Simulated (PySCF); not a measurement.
Frequency calculation, with input and output: SiNH5

SiNH5, computed with RKS PBE0-D4/def2-TZVP, density fitting (PySCF 2.14.0).

The geometry comes from this level: PBE0-D4/def2-TZVP.

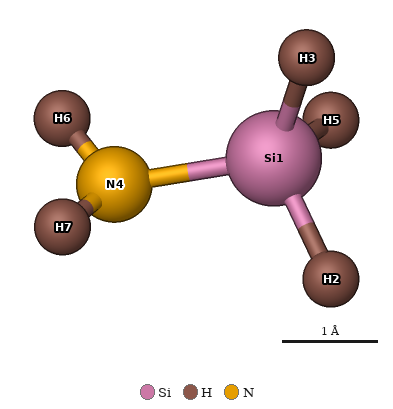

The structure (ball-and-stick view, seen at a tilt; atoms are numbered from 1 in the order of the input).

### Results in brief

| quantity | value |
| --- | --- |
| outcome | converged |
| total energy | −9445.3261 eV |
| hardware | 4 threads of Arm Neoverse V1, 23 GiB of memory available, shared host |
| wall time | 52 s (CPU time 3.1 min) |
| peak memory | 1.3 GiB |

### Input
```python
import json, numpy as np
from pyscf import gto, scf, dft, mp, cc
EV, BOHR = 27.211386245988, 0.529177210903
mol = gto.M(atom="""
Si -0.712101 0.132548 0.190138
H -0.625645 -0.278491 -1.235058
H -0.134454 -0.976140 1.008611
N -2.350106 0.539081 0.523205
H 0.117827 1.340439 0.434553
H -2.582577 0.998332 1.389223
H -3.084362 -0.093838 0.249239
""", basis="def2-tzvp", charge=0, spin=0, max_memory=8670, verbose=0)
def mean_field(mol, dm=None):
    mf = dft.RKS(mol, xc="pbe0").density_fit()
    mf.conv_tol = 1e-9; mf.grids.level = 4
    mf.kernel(dm0=dm)
    if not mf.converged: mf = mf.newton().run(mf.mo_coeff, mf.mo_occ)
    assert mf.converged
    return mf
def d4(mol):
    from pyscf.dispersion.dftd4 import DFTD4Dispersion
    real = gto.M(atom=[(mol.atom_pure_symbol(i), mol.atom_coord(i)) for i in range(7)], unit='B', charge=mol.charge, spin=None, basis='def2-svp', verbose=0)
    r = DFTD4Dispersion(real, xc="pbe0", atm=True).get_dispersion(grad=True); return r["energy"], r["gradient"]
def energy_and_gradient(mol, dm=None):
    mf = mean_field(mol, dm); e, g = d4(mol)
    return mf, (mf.e_tot + e) * EV, (mf.nuc_grad_method().kernel()[:7] + g) * EV / BOHR
out = {}
from pyscf.hessian import thermo
mf = mean_field(mol); n = mol.natm; h = mf.Hessian().kernel(); x0 = mol.atom_coords()
for i in range(n):
    for a in range(3):
        g = []
        for s in (1, -1):
            x = x0.copy(); x[i, a] += s * 0.005; g.append(d4(mol.set_geom_(x, unit='B', inplace=False))[1])
        h[i, :, a, :] += (g[0] - g[1]) / 0.01
for i in range(n): h[i, i] -= h[i].sum(0)  # translational sum rule: the analytic Hessian lacks the grid's response
w = thermo.harmonic_analysis(mol, h, imaginary_freq=False)['freq_wavenumber']; r = w[w > 0] * 1.239842e-4; T = [298.15, 498.15, 698.15, 898.15]
print("Vibrations: " + " ".join(f"{a:.2f}" for a in w) + f" cm⁻¹, zero-point energy {r.sum() / 2:.6f} eV")
A = [r.sum() / 2 + 8.617333e-5 * t * np.log(1 - np.exp(-r / 8.617333e-5 / t)).sum() for t in T]
out.update(energy=(mf.e_tot + d4(mol)[0]) * EV, converged=True, hessian=(h.transpose(0, 2, 1, 3).reshape(3 * n, -1) * EV / BOHR**2).round(5).tolist(), temperatures=T, free_energy=A)
out['s2'] = mf.spin_square()[0]; out['nelec'] = mol.nelec
print(f"Total energy {out['energy']:.6f} eV, <S^2> {out['s2']:.4f}")
json.dump(out, open("out.json", "w"), default=float)
```

Launch command:
```bash
OMP_NUM_THREADS=4 python run.py
```

### Output
```
Vibrations: 176.25 393.32 625.27 701.62 851.73 916.75 923.75 977.51 983.86 1585.50 2174.18 2226.67 2230.78 3602.22 3693.71 cm⁻¹, zero-point energy 1.367739 eV
Total energy -9445.326077 eV, <S^2> 0.0000
```

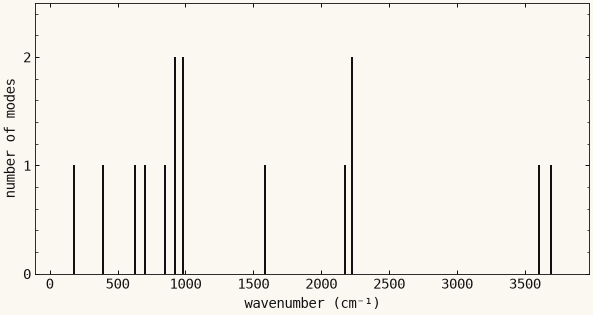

Harmonic vibrational wavenumbers from the force constants; neighbouring modes closer than 16 cm⁻¹ are counted in one stick. 15 modes from 176 to 3694 cm⁻¹, none imaginary.
